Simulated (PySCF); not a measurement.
# FCI/STO-6G run of S2F2 (SMILES FSSF)

What is the vertical ionisation energy of S2F2 at FCI/STO-6G? Input form: a Python script.

The calculation is run with PySCF 2.14.0.

17 further runs of the same task are left out: 5 that didn't finish, 12 set aside as unsound or not needed.

**1. The system as given**

The species is S2F2 (4 atoms), meant as a singlet with charge 0. SMILES: `FSSF`. The shape is that of a GFN2-xTB optimisation.

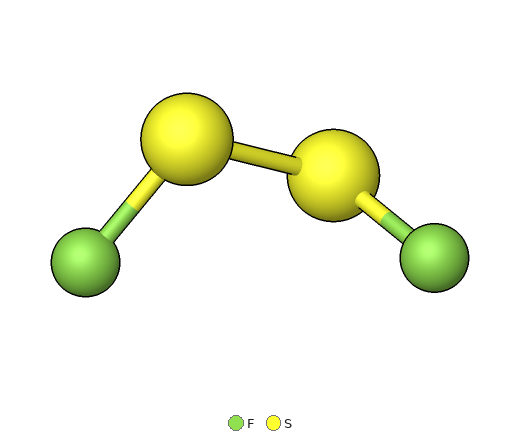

Viewed from a chosen angle; fluorine green, sulfur yellow.

**2. A single-point energy at FCI/STO-6G**

The input, job.py:

```python
from pyscf import gto, scf, mcscf
from pyscf import fci

system = gto.M(
    atom=[
    ('F', (-1.807340, -0.221690, -0.627860)),
    ('S', (-0.459150, 0.805490, -0.623660)),
    ('S', (1.055580, -0.303530, -0.217800)),
    ('F', (1.210900, -0.280260, 1.469320)),
],
    spin=0,
    verbose=3,
    max_memory=1860,
    basis='sto-6g',
)

mf = scf.RHF(system)
mf.conv_tol = 1e-10
mf.kernel()
if not mf.converged:
    mf = mf.newton().run(mf.mo_coeff, mf.mo_occ)

cas = mcscf.CASCI(mf, mf.mo_coeff.shape[-1] - 12, (system.nelec[0] - 12, system.nelec[1] - 12))  # full CI above the frozen core
cas.fcisolver = fci.direct_spin0.FCI(system)  # even spin states alone
cas.kernel()
print('<S^2> = %.4f' % cas.fcisolver.spin_square(cas.ci, cas.ncas, cas.nelecas)[0])
e_final = cas.e_tot
print('E = %.10f Eh' % e_final)
```

Started as:

```sh
$ OMP_NUM_THREADS=1 python job.py
```

The program printed:

```text
converged SCF energy = -990.172915505124
CASCI E = -990.295031111476  E(CI) = -125.190156895149  S^2 = 0.0000000
<S^2> = 0.0000
E = -990.2950311115 Eh
```

Wall time 4.8 s (1 thread of Intel Xeon 6975P-C (Granite Rapids), shared host); peak memory 0.19 GiB.

**3. The doublet cation, same level**

The input, input.py:

```python
from pyscf import gto, scf, mcscf

mol = gto.Mole()
mol.atom = 'F -1.807340 -0.221690 -0.627860; S -0.459150 0.805490 -0.623660; S 1.055580 -0.303530 -0.217800; F 1.210900 -0.280260 1.469320'
mol.max_memory = 1860
mol.charge = 1
mol.verbose = 3
mol.basis = 'sto-6g'
mol.spin = 1
mol.build()

calc0 = scf.ROHF(mol)
calc0.conv_tol = 1e-10
calc0.kernel()
if not calc0.converged:
    calc0 = calc0.newton().run(calc0.mo_coeff, calc0.mo_occ)

cas = mcscf.CASCI(calc0, calc0.mo_coeff.shape[-1] - 12, (mol.nelec[0] - 12, mol.nelec[1] - 12))  # full CI above the frozen core
cas.fix_spin_(ss=0.75)
cas.kernel()
energy = cas.e_tot
print('E = %.10f Eh' % energy)
```

Started as:

```sh
$ OMP_NUM_THREADS=1 python input.py
```

The program printed:

```text
converged SCF energy = -989.886902516102
CASCI E = -990.064764227216  E(CI) = -124.956167847658  S^2 = 0.7500000
E = -990.0647642272 Eh
```

Run time: 34 s. Hardware: 1 thread of Intel Xeon 6975P-C (Granite Rapids), shared host; peak memory 0.34 GiB.

**4. Results**

At FCI/STO-6G, 12 core orbitals frozen:

| quantity | value |
| --- | --- |
| singlet S2F2: total energy | -990.29503 Eh |
| singlet S2F2: dipole moment (Hartree–Fock density) | 0.68 D |
| singlet S2F2: HOMO energy (Hartree–Fock orbitals) | -8.05 eV |
| singlet S2F2: LUMO energy (Hartree–Fock orbitals) | 8.73 eV |
| singlet S2F2: HOMO–LUMO gap (Hartree–Fock orbitals) | 16.79 eV |
| singlet S2F2: correlation energy (12 core orbitals frozen) | -122.1 mEh |
| doublet cation: total energy | -990.06476 Eh |
| doublet cation: correlation energy (12 core orbitals frozen) | -177.9 mEh |
| vertical ionisation energy (to the doublet cation) | 6.266 eV |

What this shows: Removing an electron at fixed nuclei costs 6.27 eV (605 kJ/mol). In a minimal basis such a difference can be off by several eV, whatever the method. Mulliken charges (doublet cation) of the mean-field density run from -0.03 on F4 to +0.53 on S3.
